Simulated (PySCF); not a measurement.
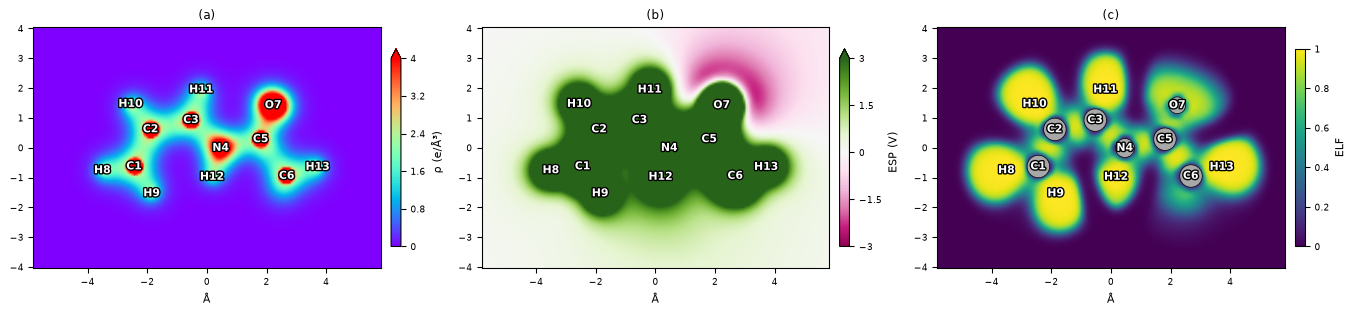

The picture shows: C₅H₈NO (SMILES [CH2]/C=C\NC(C)=O) (doublet). (a) total electron density; (b) electrostatic potential; (c) electron localisation function on the plane of atoms C3, C2 and H10. Grey discs cover the atomic cores in the ELF map.

Geometry: GFN2-xTB.

Method: UKS B3LYP, pcH-1 on C H N O, non-relativistic, mean-field spin-orbit, GIAO (PySCF 2.14.0, density-fitted response routines).

```yaml
atoms:
  - { symbol: C, position_ang: [2.5831, 0.7419, -0.1604] }
  - { symbol: C, position_ang: [2.1501, -0.5470, -0.0657] }
  - { symbol: C, position_ang: [0.8325, -0.9818, 0.0172] }
  - { symbol: N, position_ang: [-0.2460, -0.1426, 0.0192] }
  - { symbol: C, position_ang: [-1.5532, -0.5604, 0.0955] }
  - { symbol: C, position_ang: [-2.5378, 0.5862, 0.0805] }
  - { symbol: O, position_ang: [-1.8581, -1.7309, 0.1658] }
  - { symbol: H, position_ang: [3.6310, 0.9680, -0.2186] }
  - { symbol: H, position_ang: [1.9141, 1.5854, -0.1804] }
  - { symbol: H, position_ang: [2.8957, -1.3300, -0.0512] }
  - { symbol: H, position_ang: [0.5817, -2.0272, 0.0877] }
  - { symbol: H, position_ang: [-0.0563, 0.8483, -0.0413] }
  - { symbol: H, position_ang: [-3.5473, 0.1911, 0.1399] }
  - { symbol: H, position_ang: [-2.4332, 1.1609, -0.8382] }
  - { symbol: H, position_ang: [-2.3607, 1.2461, 0.9281] }
```

Describe what can be read from this map.

Answer.
- The section cuts through C, N, O and H sites.
- C–O (1.21 Å): the density is about 3.3 e/Å³ at the midpoint; the ELF peaks at about 0.85 between the atoms (a short, multiple covalent bond).
- C–C (1.36 Å): ρ is about 2.2 e/Å³ halfway; the ELF peaks at about 0.95 between the atoms, as expected for localised, covalent bonding.
- C–N (1.37 Å): ρ at the midpoint is about 2.3 e/Å³; the ELF peaks at about 0.95 between the atoms (a covalent bond).
- N–H (1.01 Å): ρ at the midpoint is about 2.9 e/Å³; the ELF climbs to about 1 towards the hydrogen, as it does in any bond to H (a covalent bond by its length).
- C–C (1.51 Å): ρ at the midpoint is about 1.7 e/Å³; the ELF peaks at about 0.95 between the atoms: a covalent bond.
- The ELF also peaks beside O7, away from the bonds: non-bonding electrons, paired or unpaired.
- Outside the dense part of the molecule the potential is most negative (−2.3 V) near O7.

Run time: the PySCF run behind this (15 atoms in its input) took 76 s of wall time on one thread of Arm Neoverse N1, with a peak memory of 0.91 GiB. The host was shared with other jobs.
